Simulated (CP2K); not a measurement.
**NEXAFS of 3-methoxypyridine from linear-response TDDFT**

Where do the core excitations of 3-methoxypyridine lie (N K edge), and which settings decide that?

Method: linear-response TDDFT with core-valence separation, all-electron GAPW, in CP2K 2026.2.

### Step 1. Set-up

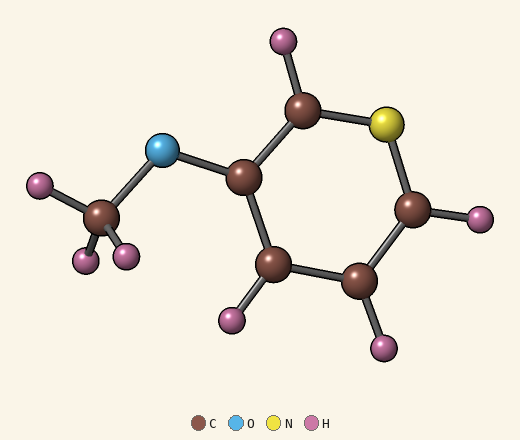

The cell as given, tilted (carbon brown, oxygen blue, nitrogen yellow, hydrogen pink).

Bond lengths: C1–O2 1.422 Å, O2–C3 1.364 Å, C3–C4 1.392 Å, C4–C5 1.396 Å, C5–C6 1.386 Å, C6–N7 1.348 Å, C3–C8 1.391 Å, N7–C8 1.356 Å, C1–H9 1.095 Å, C1–H10 1.095 Å, C1–H11 1.094 Å, C4–H12 1.084 Å, C5–H13 1.084 Å, C6–H14 1.086 Å. Angles: C1–O2–C3 116.8°, O2–C1–H9 111.1°, O2–C1–H10 111.1°, O2–C1–H11 107.8°, H9–C1–H10 111.2°, H9–C1–H11 107.7°, H10–C1–H11 107.7°, O2–C3–C4 126.6°, O2–C3–C8 116.1°, C4–C3–C8 117.2°, C3–C4–C5 119.5°, C3–C4–H12 122.1°, C5–C4–H12 118.4°, C4–C5–C6 118.6°.

### Step 2. Relaxing the start structure

The start structure is a rough guess, built from the bonding pattern.

run.inp

```
&GLOBAL
  PROJECT mol
  RUN_TYPE GEO_OPT
  PRINT_LEVEL LOW
  PREFERRED_DIAG_LIBRARY SCALAPACK
&END GLOBAL
&MOTION
  &GEO_OPT
    OPTIMIZER BFGS
    MAX_ITER 60
    MAX_FORCE 6.0E-4
    MAX_DR 6.0E-3
    RMS_DR 3.0E-3
  &END GEO_OPT
&END MOTION
&FORCE_EVAL
  &DFT
    BASIS_SET_FILE_NAME BASIS_MOLOPT_UZH
    POTENTIAL_FILE_NAME POTENTIAL_UZH
    CHARGE 0
    &MGRID
      CUTOFF 320
      REL_CUTOFF 40
    &END MGRID
    &SCF
      EPS_SCF 1.0E-6
      MAX_SCF 60
    &END SCF
    &XC
      &XC_FUNCTIONAL PBE
      &END XC_FUNCTIONAL
    &END XC
  &END DFT
  &SUBSYS
    &CELL
      ABC 15 15 15
      PERIODIC XYZ
    &END CELL
    &TOPOLOGY
      &CENTER_COORDINATES
      &END CENTER_COORDINATES
    &END TOPOLOGY
    &COORD
      C    -2.462100   -0.524100   -0.084400
      O    -1.653600    0.643600   -0.157400
      C    -0.304400    0.463300   -0.063900
      C     0.362300   -0.748100    0.095900
      C     1.755600   -0.761600    0.175100
      C     2.437000    0.442000    0.091300
      N     1.828100    1.634900   -0.063400
      C     0.474500    1.614000   -0.136900
      H    -2.245100   -1.206900   -0.912600
      H    -2.345300   -1.025200    0.882200
      H    -3.507400   -0.213300   -0.174200
      H    -0.166800   -1.692100    0.161900
      H     2.297600   -1.692600    0.299500
      H     3.521100    0.478200    0.148100
      H     0.008500    2.587700   -0.261400
    &END COORD
    &KIND C
      BASIS_SET TZV2P-MOLOPT-PBE-GTH-q4
      POTENTIAL GTH-PBE-q4
    &END KIND
    &KIND O
      BASIS_SET TZV2P-MOLOPT-PBE-GTH-q6
      POTENTIAL GTH-PBE-q6
    &END KIND
    &KIND N
      BASIS_SET TZV2P-MOLOPT-PBE-GTH-q5
      POTENTIAL GTH-PBE-q5
    &END KIND
    &KIND H
      BASIS_SET TZV2P-MOLOPT-PBE-GTH-q1
      POTENTIAL GTH-PBE-q1
    &END KIND
  &END SUBSYS
&END FORCE_EVAL
```

Run with:

```console
$ OMP_NUM_THREADS=2 cp2k.psmp -i run.inp -o run.out
```

Numbers of over 12 decimals in the logs are rounded to 6 here.

What it wrote:

```text
 [... set-up and first SCF ...]
    18 DIIS/Diag.  0.66E-06    2.2     0.00000093       -64.2286665637 -2.36E-12
  *** SCF run converged in    18 steps ***
  Electronic density on regular grids:        -41.9999999865        0.0000000135
  Core density on regular grids:               41.9999999973       -0.0000000027
  Total charge density on r-space grids:        0.0000000108
  Total charge density g-space grids:           0.0000000108
  Overlap energy of the core charge distribution:               3.40628e-06
[...]
Total charge density on r-space grids:        0.0000001189
  Total charge density g-space grids:           0.0000001189
  Overlap energy of the core charge distribution:               2.98075e-06
  Self energy of the core charge distribution:               -156.223601
  Core Hamiltonian energy:                                     47.621250
  Hartree energy:                                              63.324748
  Exchange-correlation energy:                                -18.953167
  Total energy:                                               -64.230767
 ENERGY| Total FORCE_EVAL ( QS ) energy [hartree]            -64.230767
```

Run time: 8.3 min. Hardware: 2 threads of Arm Neoverse V1, shared host; peak memory 1.6 GiB; 14 min of CPU time.

The optimisation converged. Bond lengths (Å): C1–O2 1.434, O2–C3 1.370, C3–C4 1.399, C3–C8 1.409, C4–C5 1.399, C5–C6 1.393, C6–N7 1.349, N7–C8 1.334, C–H 1.088 to 1.102.

### Step 3. N K edge, PBEh(45%), aug-cc-pVDZ

One atom of each bonding pattern is excited: N7 (bonded to 2 C).

run.inp

```
&GLOBAL
  PROJECT mol
  RUN_TYPE ENERGY
  PRINT_LEVEL LOW
  PREFERRED_DIAG_LIBRARY SCALAPACK
&END GLOBAL
&FORCE_EVAL
  &DFT
    BASIS_SET_FILE_NAME EMSL_BASIS_SETS
    POTENTIAL_FILE_NAME POTENTIAL
    AUTO_BASIS RI_XAS MEDIUM
    CHARGE 0
    &MGRID
      CUTOFF 300
      REL_CUTOFF 50
      NGRIDS 5
    &END MGRID
    &QS
      METHOD GAPW
    &END QS
    &POISSON
      PERIODIC NONE
      PSOLVER WAVELET
    &END POISSON
    &SCF
      SCF_GUESS ATOMIC
      EPS_SCF 1.0E-07
      MAX_SCF 60
    &END SCF
    &XC
      &XC_FUNCTIONAL
        &HYB_GGA_XC_PBEH
          _BETA 0.45
        &END HYB_GGA_XC_PBEH
      &END XC_FUNCTIONAL
      &HF
        FRACTION 0.45
        &MEMORY
          MAX_MEMORY 4800
        &END MEMORY
      &END HF
    &END XC
    &XAS_TDP
      &DONOR_STATES
        DEFINE_EXCITED BY_INDEX
        ATOM_LIST 7
        STATE_TYPES 1s
        N_SEARCH 8
        LOCALIZE
      &END DONOR_STATES
      TAMM_DANCOFF T
      N_EXCITED 30
      GRID N 150 200
      &KERNEL
        RI_REGION 3
        &XC_FUNCTIONAL
          &HYB_GGA_XC_PBEH
            _BETA 0.45
          &END HYB_GGA_XC_PBEH
        &END XC_FUNCTIONAL
        &EXACT_EXCHANGE
          FRACTION 0.45
        &END EXACT_EXCHANGE
      &END KERNEL
    &END XAS_TDP
    &LOCALIZE
    &END LOCALIZE
  &END DFT
  &SUBSYS
    &CELL
      ABC 16 16 16
      PERIODIC NONE
    &END CELL
    &TOPOLOGY
      &CENTER_COORDINATES
      &END CENTER_COORDINATES
    &END TOPOLOGY
    &COORD
      C    -2.464612   -0.548433   -0.080769
      O    -1.649163    0.628200   -0.170940
      C    -0.293255    0.458397   -0.073335
      C     0.365260   -0.762914    0.102507
      C     1.761753   -0.746211    0.187000
      C     2.437547    0.468585    0.095098
      N     1.807570    1.649545   -0.076668
      C     0.476077    1.635315   -0.159085
      H    -2.236619   -1.254297   -0.895079
      H    -2.332887   -1.050841    0.890183
      H    -3.498515   -0.201188   -0.175644
      H    -0.180232   -1.701760    0.173355
      H     2.314875   -1.675450    0.322562
      H     3.526594    0.509394    0.160297
      H    -0.034392    2.591658   -0.299481
    &END COORD
    &KIND C
      BASIS_SET aug-cc-pVDZ
      POTENTIAL ALL
    &END KIND
    &KIND O
      BASIS_SET aug-cc-pVDZ
      POTENTIAL ALL
    &END KIND
    &KIND N
      BASIS_SET aug-cc-pVDZ
      POTENTIAL ALL
    &END KIND
    &KIND H
      BASIS_SET aug-cc-pVDZ
      POTENTIAL ALL
    &END KIND
  &END SUBSYS
&END FORCE_EVAL
```

What it wrote:

```text
[banner, memory and clock lines left out]
 [... set-up lines ...]
 [... banner ...]
 TOTAL NUMBERS AND MAXIMUM NUMBERS
  Total number of            - Atomic kinds:                                   4
                             - Atoms:                                         15
                             - Shell sets:                                    99
                             - Shells:                                       107
                             - Primitive Cartesian functions:                185
                             - Cartesian basis functions:                    263
                             - Spherical basis functions:                    247
  Maximum angular momentum of the orbital basis functions:                     2
 SCF PARAMETERS         Density guess:                                    ATOMIC
                        max_scf:                                              60
                        max_scf_history:                                       0
                        max_diis:                                              4
                        eps_scf:                                        1.00E-07
                        eps_scf_history:                                0.00E+00
                        eps_diis:                                       1.00E-01
                        eps_eigval:                                     1.00E-05
                        level_shift [a.u.]:                             0.000000
                        Mixing method:                           DIRECT_P_MIXING
                        No outer SCF
 Extrapolation method: initial_guess
 Number of electrons:                                                         58
 Number of occupied orbitals:                                                 29
 Number of molecular orbitals:                                                29
 Number of orbital functions:                                                247
 Number of independent orbital functions:                                    247
 SCF WAVEFUNCTION OPTIMIZATION
  Step     Update method      Time    Convergence         Total energy    Change
     1 P_Mix/Diag. 0.40E+00   39.5     1.86276502      -364.8889053101 -3.65E+02
     2 P_Mix/Diag. 0.40E+00    8.0     1.10091469      -363.6182435308  1.27E+00
     3 P_Mix/Diag. 0.40E+00    8.0     0.66616422      -363.0413277310  5.77E-01
     4 P_Mix/Diag. 0.40E+00    8.2     0.39736094      -362.7655385567  2.76E-01
     5 P_Mix/Diag. 0.40E+00    8.2     0.23458780      -362.6262365842  1.39E-01
     6 P_Mix/Diag. 0.40E+00    8.2     0.13670350      -362.5523739362  7.39E-02
     7 P_Mix/Diag. 0.40E+00    8.2     0.07849001      -362.5116747957  4.07E-02
     8 DIIS/Diag.  0.18E-02    8.1     0.06684597      -362.4886085770  2.31E-02
     9 DIIS/Diag.  0.20E-03    8.2     0.00021017      -362.4560647024  3.25E-02
    10 DIIS/Diag.  0.12E-03    8.1     0.00050044      -362.4560648037 -1.01E-07
    11 DIIS/Diag.  0.83E-04    8.1     0.00022066      -362.4560648448 -4.10E-08
    12 DIIS/Diag.  0.11E-04    8.0     0.00003391      -362.4560648574 -1.26E-08
    13 DIIS/Diag.  0.96E-05    8.1     0.00000548      -362.4560648576 -1.89E-10
    14 DIIS/Diag.  0.39E-05    8.2     0.00000282      -362.4560648576 -6.13E-11
    15 DIIS/Diag.  0.10E-05    8.1     0.00000179      -362.4560648576 -1.41E-11
    16 DIIS/Diag.  0.38E-06    8.1     0.00000044      -362.4560648577 -3.41E-12
    17 DIIS/Diag.  0.41E-06    8.2     0.00000018      -362.4560648577  0.00E+00
    18 DIIS/Diag.  0.58E-07    8.2     0.00000008      -362.4560648577 -2.84E-13
  *** SCF run converged in    18 steps ***
  Electronic density on regular grids:        -43.0820388593       14.9179611407
  Core density on regular grids:               58.0000000000       -0.0000000000
  Hard and soft densities (Lebedev):         -309.2756837838     -294.3577221266
  Total Rho_soft + Rho1_hard - Rho1_soft      -58.0000005165
  Total charge density (r-space):              -0.0000005165
  Total Rho_soft + Rho0_soft (g-space):        -0.0000006061
  Overlap energy of the core charge distribution:               1.08039e-05
  Self energy of the core charge distribution:               -305.259494
  Core Hamiltonian energy:                                    -54.591890
  Hartree energy:                                             113.000210
  Exchange-correlation energy:                                -11.601611
  Hartree-Fock Exchange energy:                               -21.767504
  GAPW| Exc from hard and soft atomic rho1:                   -16.863196
  GAPW| local Eh = 1 center integrals:                        -65.372590
  Total energy:                                              -362.456065
  !===========================================================================!
  !                              XAS TDP                                      !
  !    Starting TDDFPT driven X-rays absorption spectroscopy calculations     !
  !===========================================================================!
  # Create and initialize the XAS_TDP environment
 LOCALIZE| The spread relative to a set of orbitals is computed
 LOCALIZE| Orbitals to be localized: Those with index between          1 and        8
 LOCALIZE| Spread defined by the Berry phase operator
 LOCALIZE| Optimal unitary transformation generated by Jacobi algorithm
  XAS_TDP| Reference calculation: Restricted Closed-Shell Kohn-Sham
  XAS_TDP| Tamm-Dancoff Approximation (TDA): On
  XAS_TDP| Transition Dipole Representation: VELOCITY
  XAS_TDP| EPS_PGF_XAS: 1.0E-05 (= EPS_PGF_ORB)
  XAS_TDP| EPS_FILTER: 1.0E-10
  XAS_TDP| Radial Grid(s) Info: Kind,  na,  nr
                                   N, 150, 200
  XAS_TDP| RI Region's Radius:  3.00 Ang
  XAS_TDP| XC Kernel Functional(s) used for the kernel:
 [... set-up lines ...]
  XAS_TDP| Exact Exchange Kernel: Yes
  EXACT_EXCHANGE| Scale: 0.450
  EXACT_EXCHANGE| Potential : Coulomb
  EXACT_EXCHANGE| EPS_SCREENING: 1.0E-08
  XAS_TDP| Overlap matrix occupation:  1.00
  # Localizing core orbitals for better identification
    Spread Functional     sum_in -w_i ln(|z_in|^2)    sum_in w_i(1-|z_in|^2)
                          sum_in w_i(1-|z_in|^2)/n
    Initial Spread (Berry) :                 0.7629799255        0.7624215282
                                             0.0953026910
    Localization by iterative Jacobi rotation
    Localization  for spin   1 converged in      2 iterations
    Spread Functional     sum_in -w_i ln(|z_in|^2)    sum_in w_i(1-|z_in|^2)
                          sum_in w_i(1-|z_in|^2)/n
    Total Spread (Berry) :                   0.7150618944        0.7145868145
                                             0.0893233518
  # Diagonalize localized MOs wrt the KS matrix in the subspace of each excited
    atom for better donor state identification.
  # Assign the relevant subset of the    8  lowest energy MOs to excited atoms
                    Associated    Associated        Distance to   MO spread (Ang^2)
  Spin  MO index    atom index     atom kind    MO center (Ang)   -w_i ln(|z_ij|^2)
     1         2             7             N          1.799E-04           1.985E-02
  # Integrating the xc kernel on the atomic grids ...
      Excited atom, natoms in RI_REGION:
                 7                    8
  # Computing the RI 3-center Coulomb integrals ...
  # Computing the RI 3-center Exchange integrals for batch    1(/   1) of 1 atoms of kind: N
  # Start of calculations for donor state of type 1s for atom   7 of kind N
    The following localized MO(s) have been associated with the donor state(s)
    based on the overlap with the components of a minimal STO basis:
                                             Spin   MO index     overlap(sum)
                                                1          2          0.99225
    The next best overlap for spin 1 is 0.00000 for MO with index    1
    Mulliken population analysis retricted to the associated MO(s) yields:
                                                  Spin  MO index     charge
                                                     1         2      0.992
    Calculations done:
    First singlet XAS excitation energy (eV):                394.782815
  !===========================================================================!
  !     End of TDDFPT driven X-rays absorption spectroscopy calculations      !
  !===========================================================================!
 ENERGY| Total FORCE_EVAL ( QS ) energy [hartree]           -362.456065
```

Elapsed: 3.1 min, on 2 threads; peak memory 3.9 GiB; 5.5 min of CPU time.

247 basis functions. The leading line of an atom is its first one with 35 % of the strongest within 2.5 eV of its lowest line over the strength cut. The first lines with a strength over 0.0015, states within 0.01 eV together:

```
              atom  energy (eV)  states  strength, one atom
N7 (bonded to 2 C)       394.78       1              0.0528
                         401.69       1              0.0022
                         402.10       1              0.0048
                         402.17       1              0.0025
                         402.42       1              0.0021
                         402.54       1              0.0029
                         402.85       1              0.0085
```

On this uncorrected scale the thresholds (GW2X ionisation energy less its shift, from the run below) lie at N7 400.6 eV; lines above them are discretised continuum.

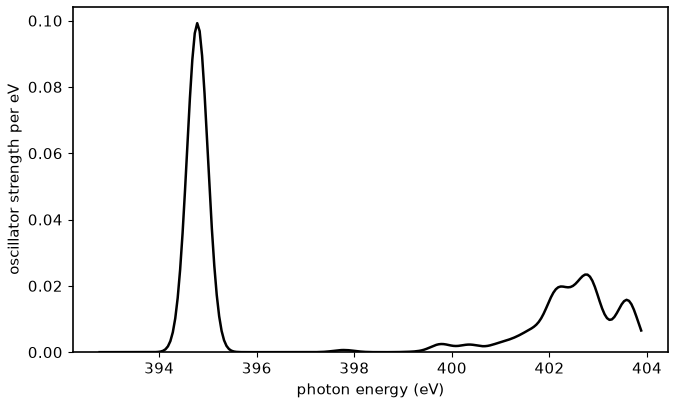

The N K spectrum of all atoms, Gaussian full width 0.5 eV.

### Step 4. GW2X correction, N K edge

Changed: GW2X switched on. The orbitals of the earlier run with this functional and basis are copied in, so most of the SCF is skipped.

run.inp, as its differences from that of step 3:

```diff
@@ -25,3 +25,3 @@
     &SCF
-      SCF_GUESS ATOMIC
+      SCF_GUESS RESTART
       EPS_SCF 1.0E-07
@@ -64,2 +64,4 @@
       &END KERNEL
+      &GW2X
+      &END GW2X
     &END XAS_TDP
```

What it wrote:

```text
 [... SCF ...]
 Total energy:                                              -362.456065
 [...]
  # Start of calculations for donor state of type 1s for atom   7 of kind N
    The following localized MO(s) have been associated with the donor state(s)
    based on the overlap with the components of a minimal STO basis:
                                             Spin   MO index     overlap(sum)
                                                1          2          0.99225
    The next best overlap for spin 1 is 0.00000 for MO with index    1
    Mulliken population analysis retricted to the associated MO(s) yields:
                                                  Spin  MO index     charge
                                                     1         2      0.992
    - GW2X correction for donor MO with spin  1 and MO index    2:
                             iteration                convergence (eV)
                                     1                       13.835295
                                     2                        4.023384
                                     3                        0.111941
                                     4                        0.000070
      Final GW2X shift for this donor MO (eV):   4.816397
    Calculations done:
    First singlet XAS excitation energy (eV):                399.599214
    Ionization potentials for XPS (GW2X):                    405.398408
  !===========================================================================!
  !     End of TDDFPT driven X-rays absorption spectroscopy calculations      !
  !===========================================================================!
 ENERGY| Total FORCE_EVAL ( QS ) energy [hartree]           -360.595985
```

Run time: 55 s. Hardware: 2 threads; peak memory 4.1 GiB; 99 s of CPU time.

The closing ENERGY line (-360.596 Ha) differs from the SCF total energy (-362.456 Ha); it is printed after the GW2X step and isn't used here.

Against PBEh(45%) in aug-cc-pVDZ, the leading line moves by +4.82 eV, to 399.60 eV.

```
atom  GW2X shift (eV)  core ionisation energy (eV)  leading line (eV)  term value (eV)
  N7             4.82                       405.40             399.60             5.80
```

### Step 5. Another functional, N K edge

Changed: functional from PBEh(45%) to BHandHLYP.

run.inp, as its differences from that of step 3:

```diff
@@ -31,8 +31,7 @@
       &XC_FUNCTIONAL
-        &HYB_GGA_XC_PBEH
-          _BETA 0.45
-        &END HYB_GGA_XC_PBEH
+        &HYB_GGA_XC_BHANDHLYP
+        &END HYB_GGA_XC_BHANDHLYP
       &END XC_FUNCTIONAL
       &HF
-        FRACTION 0.45
+        FRACTION 0.5
         &MEMORY
@@ -56,8 +55,7 @@
         &XC_FUNCTIONAL
-          &HYB_GGA_XC_PBEH
-            _BETA 0.45
-          &END HYB_GGA_XC_PBEH
+          &HYB_GGA_XC_BHANDHLYP
+          &END HYB_GGA_XC_BHANDHLYP
         &END XC_FUNCTIONAL
         &EXACT_EXCHANGE
-          FRACTION 0.45
+          FRACTION 0.5
         &END EXACT_EXCHANGE
```

What it wrote:

```text
 [... SCF ...]
 Total energy:                                              -362.631262
 [...]
  # Start of calculations for donor state of type 1s for atom   7 of kind N
    The following localized MO(s) have been associated with the donor state(s)
    based on the overlap with the components of a minimal STO basis:
                                             Spin   MO index     overlap(sum)
                                                1          2          0.99224
    The next best overlap for spin 1 is 0.00000 for MO with index    1
    Mulliken population analysis retricted to the associated MO(s) yields:
                                                  Spin  MO index     charge
                                                     1         2      0.992
    Calculations done:
    First singlet XAS excitation energy (eV):                396.281080
  !===========================================================================!
  !     End of TDDFPT driven X-rays absorption spectroscopy calculations      !
  !===========================================================================!
 ENERGY| Total FORCE_EVAL ( QS ) energy [hartree]           -362.631262
```

It took 3.3 min on 2 threads; peak memory 3.9 GiB; 5.8 min of CPU time.

For N7 the rule picks another line of the list in the two runs, so no shift is given.

[end of part 1 of 2]

[Banner, clock and machine lines of the logs are left out without a mark of their own.]

[Logs are printed without paths, hosts, clocks, repeated set-up lines and the standing remarks that a program may print on its own settings, such as how far it seeks lower states.]

[Hosts, paths, dates, database ids (printed as entryN), source tags and the programs' standing remarks are cut or masked in the printed files.]
